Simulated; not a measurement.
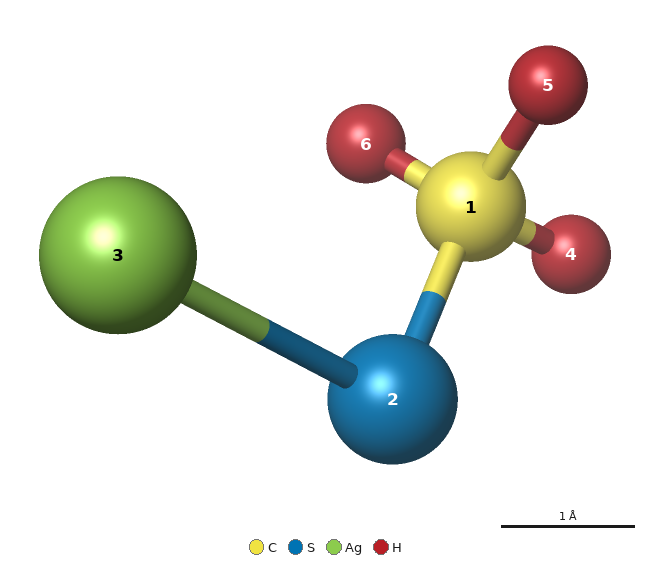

The picture comes from a calculation with the program.

The atoms are numbered. The species is neutral and a spin singlet. Geometry: moved along internal coordinates away from the minimum.

Estimate the angles S2–C1–H4, S2–C1–H5, S2–C1–H6, H4–C1–H5, H4–C1–H6, H5–C1–H6, C1–S2–Ag3.

| angle | degrees |
| --- | --- |
| S2–C1–H4 | 106.3 |
| S2–C1–H5 | 112.1 |
| S2–C1–H6 | 112.1 |
| H4–C1–H5 | 108.3 |
| H4–C1–H6 | 108.2 |
| H5–C1–H6 | 109.7 |
| C1–S2–Ag3 | 104.3 |

Run time: the PBE-D4/def2-TZVPP run behind this (6 atoms in its input) took 1.4 s (wall time) on 4 threads (processor not recorded). The program was a development build.
